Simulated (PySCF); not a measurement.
# Run report: BH2O3, geometry relaxation

The run: geometry relaxation of BH2O3, multiplicity 2, SMILES [O]B(O)O. Method and program: PBE0-D3(BJ)/def2-SVP geometry optimisation, gas phase (PySCF 2.14.0).

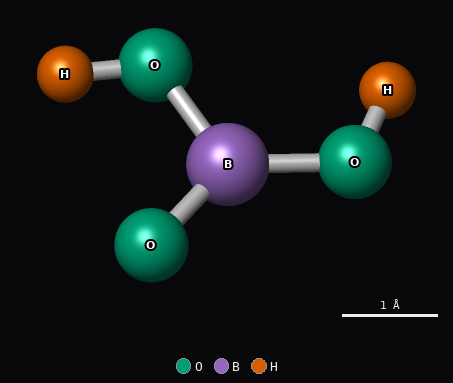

The structure as given in the input (ball-and-stick view, seen at a tilt).

Input file
```
{"job": {"xc": "PBE0", "basis": "def2-SVP", "d3": "d3bj", "grid": 1, "kind": "geom"}, "charge": 0, "multiplicity": 2}
O     -1.158621    -0.627639     0.039685
B      0.088393    -0.276014    -0.069365
O      0.186862     1.114057     0.129173
O      1.199771    -0.985266    -0.321719
H     -0.652349     1.545137     0.304424
H      2.006668    -0.471384    -0.349725
```

The first line tells a small driver script what to run in PySCF; the rest is the geometry in Å.

Command:
```bash
OMP_NUM_THREADS=1 python <driver script> task.json out
```

The program's output
```
step   0  E = -251.33331285  max force = 0.047937
step   1  E = -251.33919072  max force = 0.037900
step   2  E = -251.34039702  max force = 0.010419
step   3  E = -251.34069486  max force = 0.002493
step   4  E = -251.34072860  max force = 0.000469
step   5  E = -251.34073399  max force = 0.000796
step   6  E = -251.34068278  max force = 0.005618
step   7  E = -251.34075807  max force = 0.002922
step   8  E = -251.34076729  max force = 0.001842
step   9  E = -251.34078464  max force = 0.000302
step  10  E = -251.34078435  max force = 0.000264
optimisation converged
```

Trajectory as extended XYZ (Å, eV, eV/Å), 11 frames, from step=0 to step=10
```
6
Properties=species:S:1:pos:R:3:forces:R:3 step=0 energy=-6839.12780
O    -1.1586   -0.6276    0.0397   -2.2467  -1.4471   0.0599
B     0.0884   -0.2760   -0.0694    2.2512   2.4650   0.0831
O     0.1869    1.1141    0.1292    0.4246  -0.4974  -0.1321
O     1.1998   -0.9853   -0.3217   -0.2839  -0.8754  -0.0852
H    -0.6523    1.5451    0.3044   -0.1826   0.0798   0.0362
H     2.0067   -0.4714   -0.3497    0.0374   0.2751   0.0381
6
Properties=species:S:1:pos:R:3:forces:R:3 step=1 energy=-6839.28774
O    -1.2493   -0.5964    0.0479    0.0335   0.2951   0.0271
B     0.0481   -0.1521   -0.0447    0.1031  -1.9489  -0.2764
O     0.3832    1.1332    0.0838   -0.0895   1.2269   0.1840
O     0.9953   -1.1115   -0.2828   -0.1545   0.4662   0.0756
H    -0.3692    1.7093    0.2554    0.0752   0.1023   0.0057
H     1.8591   -0.6848   -0.3278    0.0322  -0.1417  -0.0160
6
Properties=species:S:1:pos:R:3:forces:R:3 step=2 energy=-6839.32057
O    -1.2439   -0.5486    0.0496    0.1558  -0.0359  -0.0277
B     0.0725   -0.1732   -0.0516   -0.2414  -0.3653  -0.0248
O     0.3460    1.1556    0.0945    0.2384   0.0184  -0.0132
O     1.0187   -1.1254   -0.2893   -0.1767   0.5358   0.0855
H    -0.4204    1.7138    0.2636    0.0143  -0.0882  -0.0128
H     1.8940   -0.7245   -0.3352    0.0095  -0.0647  -0.0069
6
Properties=species:S:1:pos:R:3:forces:R:3 step=3 energy=-6839.32867
O    -1.2471   -0.5784    0.0434    0.0740   0.0634  -0.0094
B     0.0598   -0.1767   -0.0513   -0.0083  -0.0274  -0.0030
O     0.3539    1.1517    0.0970   -0.0089  -0.1282  -0.0082
O     1.0162   -1.1073   -0.2894   -0.0071   0.1265   0.0127
H    -0.4072    1.7157    0.2645   -0.0226  -0.0170   0.0039
H     1.8915   -0.7073   -0.3327   -0.0272  -0.0173   0.0040
6
Properties=species:S:1:pos:R:3:forces:R:3 step=4 energy=-6839.32959
O    -1.2448   -0.5768    0.0392    0.0170   0.0059  -0.0087
B     0.0617   -0.1786   -0.0521   -0.0241  -0.0208  -0.0081
O     0.3493    1.1478    0.1011    0.0045   0.0121   0.0130
O     1.0223   -1.1003   -0.2918    0.0223  -0.0089  -0.0065
H    -0.4178    1.7041    0.2671   -0.0159   0.0071   0.0071
H     1.8962   -0.6985   -0.3318   -0.0038   0.0046   0.0033
6
Properties=species:S:1:pos:R:3:forces:R:3 step=5 energy=-6839.32974
O    -1.2410   -0.5840    0.0326   -0.0057  -0.0140  -0.0132
B     0.0633   -0.1806   -0.0542   -0.0117   0.0132   0.0045
O     0.3422    1.1468    0.1076   -0.0051   0.0259   0.0127
O     1.0305   -1.0941   -0.2954    0.0175  -0.0409  -0.0129
H    -0.4299    1.6971    0.2721   -0.0041   0.0014   0.0059
H     1.9019   -0.6874   -0.3310    0.0090   0.0144   0.0031
6
Properties=species:S:1:pos:R:3:forces:R:3 step=6 energy=-6839.32834
O    -1.1900   -0.6804   -0.0564   -0.1942  -0.1741  -0.0240
B     0.0838   -0.2020   -0.0726    0.1069   0.2889   0.0329
O     0.2535    1.1307    0.1842   -0.0741   0.0978   0.0132
O     1.1269   -1.0146   -0.3345   -0.0159  -0.2599  -0.0329
H    -0.5712    1.6094    0.3275    0.0825  -0.0382   0.0034
H     1.9640   -0.5454   -0.3166    0.0947   0.0855   0.0073
6
Properties=species:S:1:pos:R:3:forces:R:3 step=7 energy=-6839.33039
O    -1.1988   -0.6700   -0.0410   -0.1134  -0.0973  -0.0368
B     0.0795   -0.1961   -0.0733    0.0834   0.1503   0.0731
O     0.2682    1.1364    0.1684   -0.0453   0.0489  -0.0111
O     1.1108   -1.0305   -0.3258   -0.0165  -0.1270  -0.0340
H    -0.5468    1.6271    0.3208    0.0426  -0.0203   0.0038
H     1.9540   -0.5692   -0.3175    0.0491   0.0455   0.0050
6
Properties=species:S:1:pos:R:3:forces:R:3 step=8 energy=-6839.33064
O    -1.2199   -0.6389   -0.0089    0.0556   0.0338  -0.0030
B     0.0715   -0.1857   -0.0615   -0.0174  -0.0784  -0.0360
O     0.3040    1.1462    0.1347    0.0048  -0.0375   0.0107
O     1.0714   -1.0648   -0.3107    0.0117   0.0947   0.0184
H    -0.4884    1.6654    0.3018   -0.0236   0.0140   0.0079
H     1.9284   -0.6246   -0.3239   -0.0311  -0.0266   0.0020
6
Properties=species:S:1:pos:R:3:forces:R:3 step=9 energy=-6839.33111
O    -1.2135   -0.6486   -0.0184    0.0035  -0.0060  -0.0138
B     0.0739   -0.1889   -0.0658    0.0047  -0.0031   0.0021
O     0.2929    1.1436    0.1435   -0.0112  -0.0047   0.0055
O     1.0834   -1.0543   -0.3154    0.0054   0.0155  -0.0003
H    -0.5061    1.6540    0.3090   -0.0010  -0.0001   0.0043
H     1.9364   -0.6081   -0.3214   -0.0014  -0.0016   0.0023
6
Properties=species:S:1:pos:R:3:forces:R:3 step=10 energy=-6839.33111
O    -1.2134   -0.6488   -0.0185    0.0026  -0.0074  -0.0136
B     0.0740   -0.1889   -0.0661    0.0015  -0.0011   0.0012
O     0.2924    1.1437    0.1425   -0.0100  -0.0013   0.0084
O     1.0837   -1.0540   -0.3156    0.0067   0.0105  -0.0007
H    -0.5064    1.6536    0.3101   -0.0008  -0.0006   0.0029
H     1.9366   -0.6079   -0.3207   -0.0001   0.0000   0.0018
```

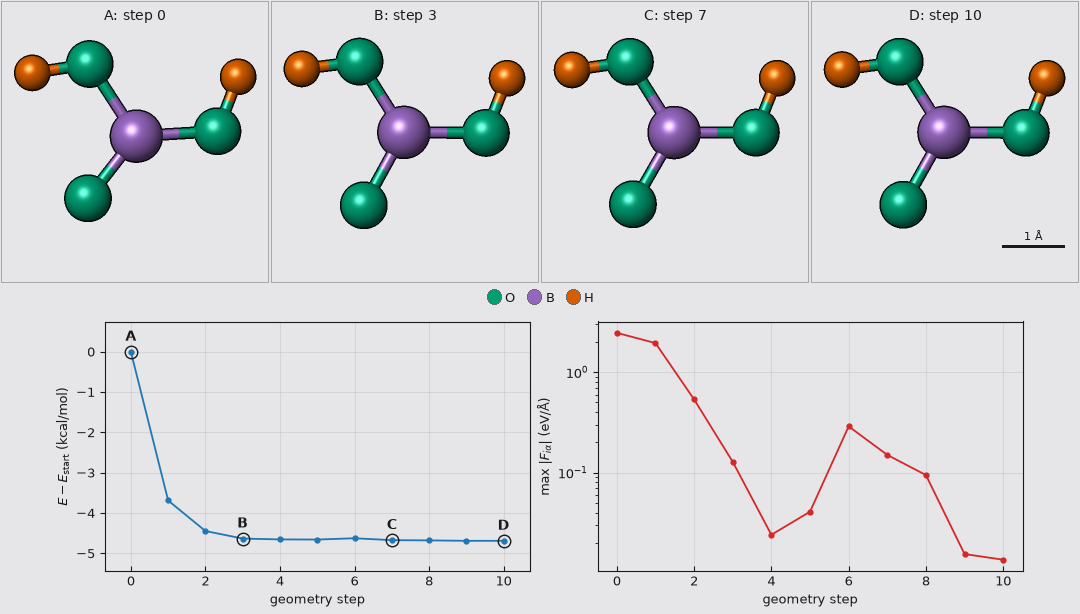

Frames of the relaxation (ball-and-stick view, seen at a tilt) above the curves, on which the letters mark them (steps are counted from 0).

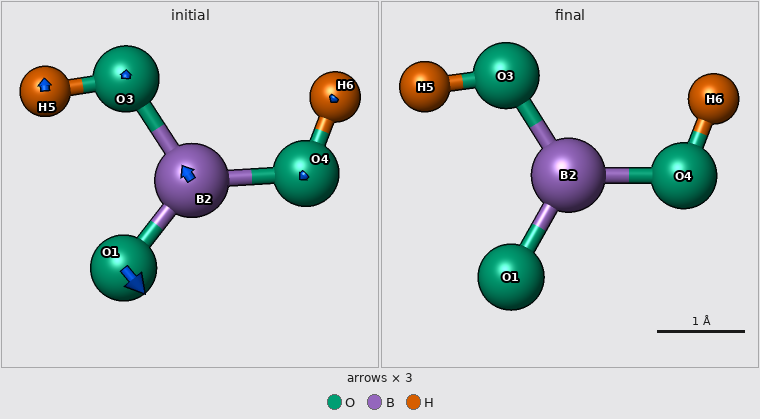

Before (left) and after (right) the relaxation, at one scale (ball-and-stick view, seen at a tilt). The blue arrows give the displacements, magnified 3 times. After 10 geometry steps the energy has fallen by 4.69 kcal/mol. Largest force component: 2.5 eV/Å at the start, 0.014 eV/Å at the end. The largest move after the best rigid fit is that of O1, 0.14 Å. By element the largest moves are O 0.14 Å, B 0.07 Å, H 0.06 Å. Among the contacts that change: O1–B2 1.300 → 1.368 Å, B2–O3 1.408 → 1.366 Å, B2–O4 1.342 → 1.353 Å. Among the angles that change: O1–B2–O4 131.8° → 119.6°, O1–B2–O3 108.8° → 118.2°, B2–O4–H6 114.8° → 111.5°. (Atoms are counted from 1 in the order of the input.)

Results in brief

| quantity | value |
| --- | --- |
| outcome | converged |
| total energy | −251.340784 hartree |
| ⟨S²⟩ | 0.753 |
| dipole moment | 2.10 D |
| point group | Cs |
| hardware | 1 CPU thread, shared host |
| wall time | 43 s |
| peak memory | 0.43 GiB |

Hardware: one thread of Arm Neoverse N1. The machine was shared with other jobs.
